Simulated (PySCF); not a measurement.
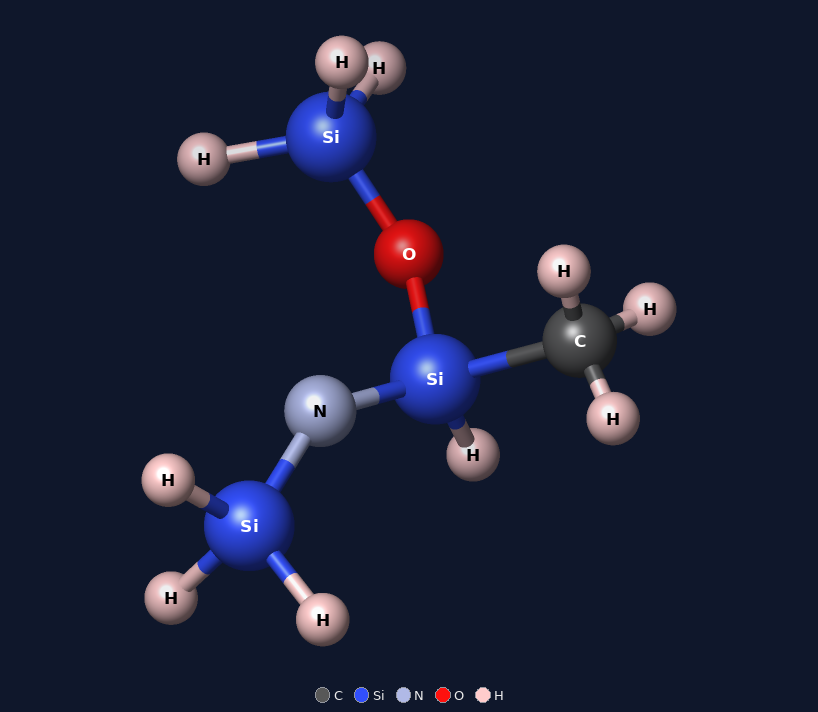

State: charge −1, singlet. The computed structure is the end point of a GFN2-xTB optimisation. No frequency run is at hand to confirm it as a minimum. Properties computed with PBE0/def2-SVPD, gas phase (PySCF 2.14.0).

Predict the main results.

The species is CH₁₀NOSi₃⁻ (`C[Si@@H]([N-][SiH3])O[SiH3]`).
- HOMO energy (Kohn–Sham orbital): −1.72 eV
- mean static polarisability: 117.2 bohr³

The geometry is semi-empirical. Around Si such bond lengths and angles can be off by a tenth of an ångström or more and by several degrees, and values that hang on the shape move with them.

Timing: the TDDFT PBE0/def2-SVPD run behind this (16 atoms in its input) needed 29 s on one thread of Intel Xeon Platinum 8488C, with a peak memory of 0.94 GiB. The host was shared with other jobs.
